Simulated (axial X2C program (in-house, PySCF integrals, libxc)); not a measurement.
# Relativistic diatomic calculation for AtTe⁻

AtTe⁻, single determinant with Ω = 2 (not the lowest found). The distance is the PBE0 minimum at charge −1. Computed at this level: expectation values, HF and Kohn-Sham, two-component X2C with atomic mean-field Coulomb and Gaunt terms, At dyall-acv3z, Te dyall-acv3z (cores contracted) (axial X2C program (in-house, PySCF integrals, libxc)).

Input:
```
{"zs": [85, 52], "q": -1, "bas": ["dyall-acv3z", "dyall-acv3z"], "r0": 2.83, "levels": ["PBE0", "HF", "BHandHLYP", "TPSSh", "PBE50"], "nst": 2}
```

The line is the task of a batch: nuclear charges, charge, bases, the levels to run, a first guess of the distance and further settings. This report covers the levels named above. The log is that of the reference distance.

Hardware: 1 thread of Arm Neoverse V2, 24 GiB of memory available, shared host.

The run was one of a batch that the task file lists, launched with:
```bash
python <driver script> task.json out
```

Output:
```
two-component X2C + atomic mean field  PBE0
basis functions 304  fitting functions 1606  grid points 5806
iter        total energy     max residual
   1     -29669.672104882     1.28e+02
   2     -29671.325101426     1.17e+02
   3     -29672.616748778     1.00e+02
   4     -29673.480110970     8.14e+01
   5     -29674.608126723     4.67e+01
   6     -29675.172604541     1.61e+01
   7     -29675.275420223     5.11e+00
   8     -29675.362172300     3.21e+00
   9     -29675.389835780     2.03e+00
  10     -29675.405172178     2.78e+00
  11     -29675.414084474     1.79e+00
  12     -29675.421398904     1.48e+00
  13     -29675.425952229     9.25e-01
  14     -29675.428307215     4.59e-01
  15     -29675.429272336     3.49e-01
  16     -29675.429636527     3.20e-01
  17     -29675.429784987     1.40e-01
  18     -29675.429847113     5.71e-02
  19     -29675.429869810     4.63e-02
  20     -29675.429880035     2.85e-02
  21     -29675.429883515     1.32e-02
  22     -29675.429884822     9.90e-03
  23     -29675.429885369     5.86e-03
  24     -29675.429885548     3.48e-03
  25     -29675.429885613     2.72e-03
  26     -29675.429885635     1.47e-03
  27     -29675.429885641     8.77e-04
  28     -29675.429885642     4.18e-04
  29     -29675.429885643     2.23e-04
  30     -29675.429885643     9.64e-05
  31     -29675.429885643     1.23e-04
  32     -29675.429885643     7.00e-05
  33     -29675.429885643     5.16e-05
  34     -29675.429885643     2.38e-05
  35     -29675.429885643     1.57e-05
  36     -29675.429885643     8.58e-06
converged
one-electron -42159.81703101  Coulomb 12303.16707337  exact exchange -147.41510195  xc functional -451.16686637  nuclear repulsion 806.81727225  atomic mean-field constant -27.01523193
```

Expectation values by level of theory:

| quantity | PBE0 | HF | BHandHLYP | TPSSh | PBE50 |
| --- | --- | --- | --- | --- | --- |
| effective field for an electron dipole moment (GV/cm) | 57.0 | 76.0 | 60.5 | 54.5 | 63.5 |
| field gradient at the first nucleus (a.u.) | 7.81 | 9.43 | 8.33 | 7.23 | 8.60 |
| field gradient at the second nucleus (a.u.) | 2.17 | 1.74 | 1.77 | 2.38 | 1.82 |
| A∥/gI, first nucleus (MHz) | 997 | 989 | 1020 | 1010 | 988 |
| A∥/gI, second nucleus (MHz) | 615 | 690 | 692 | 599 | 663 |

Each column comes from one determinant with 2 or more unpaired spinors, which can mix states, in a basis with contracted cores. The spread over the levels shows only part of the uncertainty.

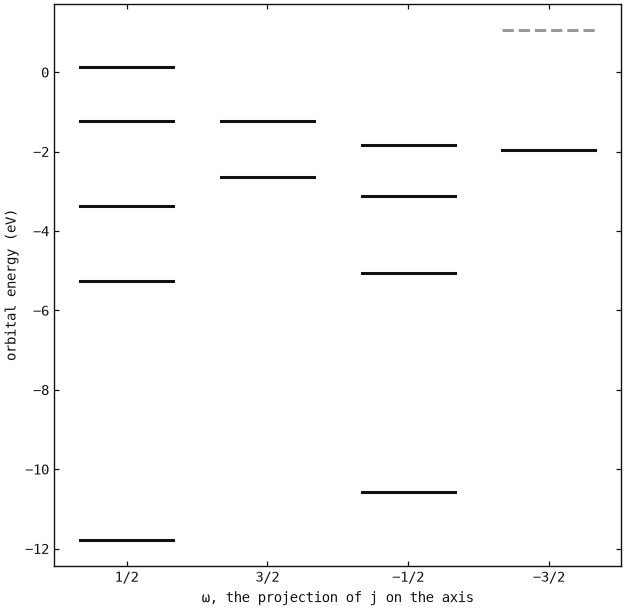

*Orbital energies (PBE0) near the frontier at 2.90 Å, filled (solid) and empty (dashed).*

The highest filled spinor (1/2; 39 % Te p, 36 % At p) lies at 0.12 eV, the lowest empty one (−3/2; 73 % Te p, 15 % At p) at 1.07 eV. A filled level above zero is held only by the finite basis .

Results in brief:

- outcome: converged; a filled level lies above zero
- wall time: 23 s
- peak memory: 0.86 GiB

Notes:

The highest filled level (PBE0, up to 0.12 eV) lies above zero. That is common for anions, where the functional's self-interaction leaves the outer electrons unbound; only the finite basis holds them, so such levels depend on it.
